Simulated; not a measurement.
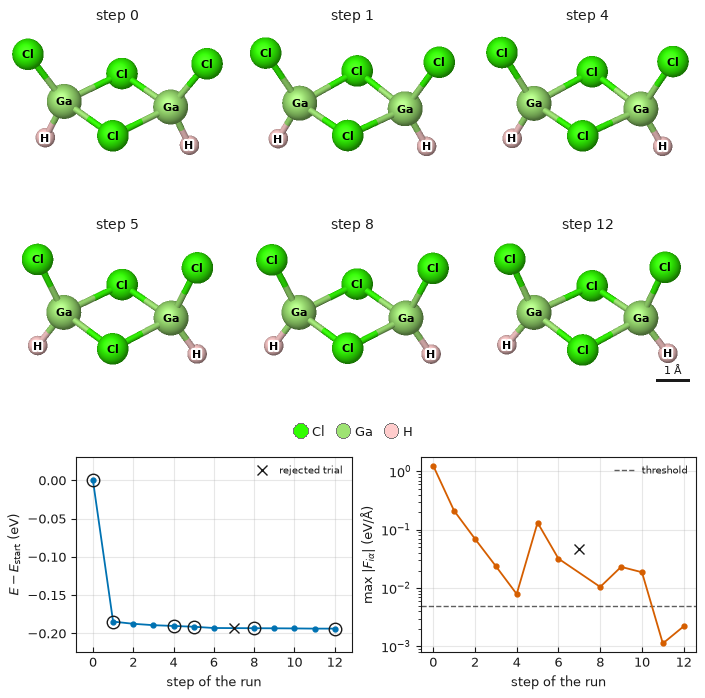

Frames of a relaxation of Ga2H2Cl4, marked on the history of the run. Style: ball-and-stick. Shown from a free direction.

The start comes from GFN2-xTB.

Level of theory: RKS PBE0-D4/def2-TZVP.

The input:
```yaml
crystal:
  periodic: [false, false, false]
  atoms:
    - {symbol: Cl, position_ang: [1.566220, 0.890340, -2.674350]}
    - {symbol: Ga, position_ang: [1.415550, 0.531430, -0.646580]}
    - {symbol: Cl, position_ang: [0.504990, -1.519540, -0.153560]}
    - {symbol: Ga, position_ang: [-1.349170, -0.530880, 0.775110]}
    - {symbol: Cl, position_ang: [-3.085890, -0.900390, -0.281900]}
    - {symbol: Cl, position_ang: [-0.423280, 1.520370, 0.312730]}
    - {symbol: H, position_ang: [2.558540, 0.722930, 0.370370]}
    - {symbol: H, position_ang: [-1.186970, -0.714250, 2.298180]}
basis:
  gaussian: {orbitals: def2-TZVP}
hamiltonian: {xc: pbe0, dispersion: d4}
relax: {f_tol: 0.005, max_steps: 150}
```

Command:
```bash
dft run in.yaml --threads 4 --pin off --events-out ev --progress --plain --max-ram 11315MiB
```

Describe the path.

Answer. Over 11 accepted moves (12 points after the start) the energy falls by 0.194 eV. The largest force component goes from 1.3 to 0.0022 eV/Å. The line search rejected the trial step at point 7 of the run, counted from 0. The largest moves after the best rigid fit, 0.41 Å, are those of Cl1 and Cl5. Largest moves by element: Cl 0.41 Å, H 0.27 Å, Ga 0.08 Å. Among the contacts that change: Cl1–Ga2 2.065 → 2.131 Å, Ga4–Cl5 2.066 → 2.131 Å, Cl3–Ga4 2.297 → 2.340 Å. Bond angles that change, for instance: Cl1–Ga2–Cl3 113.3° → 106.8°, Cl3–Ga2–H7 105.3° → 110.2°. From step 0 to 1: Cl atoms move most (0.10 Å), energy −0.184 eV. From step 1 to 4: Cl atoms move most (0.05 Å), energy −0.006 eV. From step 4 to 5: Cl atoms move most (0.20 Å), energy −0.001 eV. From step 5 to 8: H atoms move most (0.03 Å), energy −0.002 eV. From step 8 to 12: Cl atoms move most (0.10 Å), energy −0.001 eV.

```csv
step,"E − E(0), eV","largest force component, eV/Å",note
0,0.0000,1.2600,
1,-0.1845,0.2129,
2,-0.1873,0.0702,
3,-0.1891,0.0238,
4,-0.1901,0.0079,
5,-0.1912,0.1326,
6,-0.1928,0.0320,
7,-0.1925,0.0472,rejected
8,-0.1931,0.0105,
9,-0.1932,0.0232,
10,-0.1934,0.0187,
11,-0.1936,0.0011,
12,-0.1936,0.0022,
```

Cost: a run of the PBE0-D4/def2-TZVP relaxation behind this (8 atoms in its input) took 2.6 min on 4 threads of Arm Neoverse V1. The host was shared with other jobs. The program was a development build.
